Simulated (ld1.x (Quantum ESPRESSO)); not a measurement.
## Li: pseudopotential generation

System: lithium (Li, Z = 3), core [He], reference valence 2s1 2p0, valence charge 1.
Method: PAW potential, LDA (PZ), non-relativistic, made with ld1.x (Quantum ESPRESSO) 7.5.

The input:
```
 &input
   title='Li', zed=3., rel=0, dft='PZ', iswitch=3,
   config='[He] 2s1 2p0',
   nld=2, rlderiv=4.75, eminld=-2.0, emaxld=5.0, deld=0.02
 /
 &inputp
   pseudotype=3, lpaw=.true., tm=.true., lloc=-1, rcloc=3.25,
   nlcc=.false.,
   which_augfun='BESSEL', rmatch_augfun=2.50,
   file_pseudopw='Li.UPF', file_wfcaegen='ae.wfc', file_wfcncgen='nc.wfc', file_beta='beta', file_chi='chi', file_wfcusgen='us.wfc'
 /
4
2S  1  0   1.00   0.00  3.05  3.70  0.0
2S  1  0   0.00   2.25  3.05  3.70  0.0
2P  2  1   0.00   0.00  3.55  4.40  0.0
2P  2  1   0.00   4.40  3.55  4.40  0.0
 &test
   configts(1)='2s1 2p0'
 /
```

Launched with:
```bash
ld1.x < Li.in > Li.out
```

Output:
```
     Program LD1 v.7.5
     --------------------------- All-electron run ----------------------------

     Li

     atomic number is  3.00
     dft =PZ   lsd =0 sic =0 latt =0  beta=0.20 tr2=1.0E-14
     Exchange-correlation= PZ
                           (   1   1   0   0   0   0   0)
     mesh =1017 r(mesh) =  99.62247 a.u. xmin = -7.00 dx = 0.01250
     1 Ry =  13.60569312 eV

     n l     nl                  e(Ry)          e(Ha)          e(eV)
     1 0     1S 1( 2.00)        -3.7556        -1.8778       -51.0971
     2 0     2S 1( 1.00)        -0.2114        -0.1057        -2.8766
     2 1     2P 1( 0.00)        -0.0829        -0.0415        -1.1284

     final scf error:  4.8E-15 reached in  14 iterations

     Etot =     -14.668179 Ry,      -7.334090 Ha,    -199.570746 eV

     Ekin =      14.473224 Ry,       7.236612 Ha,     196.918245 eV
     Encl =     -33.820459 Ry,     -16.910229 Ha,    -460.150785 eV
     Eh   =       7.981468 Ry,       3.990734 Ha,     108.593401 eV
     Exc  =      -3.302412 Ry,      -1.651206 Ha,     -44.931607 eV

     normalization and overlap integrals

     s(1S/1S) =  1.000000  <r> =   0.5888  <r2> =    0.4766  r(max) =   0.3638
     s(2S/2S) =  1.000000  <r> =   3.9315  <r2> =   18.4457  r(max) =   3.1233
     s(2P/2P) =  1.000000  <r> =   5.0084  <r2> =   30.9506  r(max) =   3.9114

     ------------------------ End of All-electron run ------------------------

     --------------------- Generating PAW atomic setup --------------------

      Generating local potential from pseudized AE potential:
      Matching radius rcloc =   3.2500

      Local pseudo, rcloc= 3.243 Estimated cut-off energy=     2.18 Ry

      Computing core charge for PAW:

       r > 1.51 : true rho core
       r < 1.51 : rho core = a sin(br)/r    a=   0.24  b=   1.79

      Integrated core pseudo-charge :   0.26
      Wfc-us  2S rcutus= 3.674  Estimated cut-off energy=     9.25 Ry
      Wfc-us  2S rcutus= 3.674  Estimated cut-off energy=     4.16 Ry
      Wfc-us  2P rcutus= 4.377  Estimated cut-off energy=     3.95 Ry
      Wfc-us  2P rcutus= 4.377  Estimated cut-off energy=     5.79 Ry

     Required augmentation: BESSEL   radius:    2.500000
     Suggested rho cutoff for augmentation:   8.54 Ry

 %%%%%%%%%%%%%%%%%%%%%%%%%%%%%%%%%%%%%%%%%%%%%%%%%%%%%%%%%%%%%%%%%%%%%%%%%%%%%%
     Error in routine new_paw_hamiltonian (1):
     negative rho
 %%%%%%%%%%%%%%%%%%%%%%%%%%%%%%%%%%%%%%%%%%%%%%%%%%%%%%%%%%%%%%%%%%%%%%%%%%%%%%

     stopping ...
```

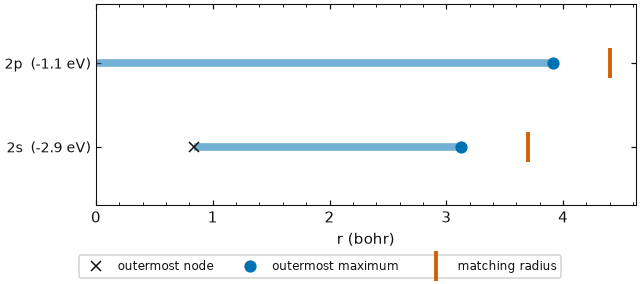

*Outer shells of the all-electron reference atom: each bar runs from the outermost node (or the nucleus) to the outermost maximum of u(r); the tick is the radius chosen for the pseudo-wave. Shells without a tick have no pseudo-wave of their own. Levels, nodes and maxima are from ld1.x, non-relativistic.*

- Radii against the shells: 2s: 3.70 bohr, outside the maximum; 2p: 4.40 bohr, outside the maximum.

What the run reported:

- outcome: ended with an error
- hardware: 1 CPU thread, shared host

What went wrong:

The generator stopped with the message “new_paw_hamiltonian: negative rho”. In words: the spherical valence density built from the smooth waves and the augmentation charge turned negative at some radius.

Time and hardware: the calculation behind this lasted 0.1 s of wall time on one thread (processor not recorded).
